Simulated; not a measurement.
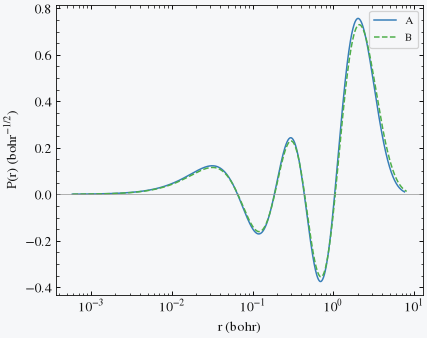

Two nuclei with the same 85 electrons, [Xe] 4f14 5d10 6s2 6p5, were computed: Rn⁺; Z = 85.5 with 85 electrons. The calculation used the in-house radial solver at this level: scalar-relativistic Kohn-Sham, PBE, spin-unpolarised, spherical densities, point nucleus.

The plot shows P(r) = r R(r) of the 6p orbital in both runs (large components where relativistic).

Question: Which curve belongs to which run?

Answer: A is Rn⁺ (⟨r⟩ = 2.35 bohr, eigenvalue −15.9 eV); B is Z = 85.5 with 85 electrons (⟨r⟩ = 2.48 bohr, eigenvalue −11.1 eV). The larger nuclear charge pulls the orbital in.

Run times: two timed runs behind this needed 0.12 s of wall time each, on one thread (processor not recorded).
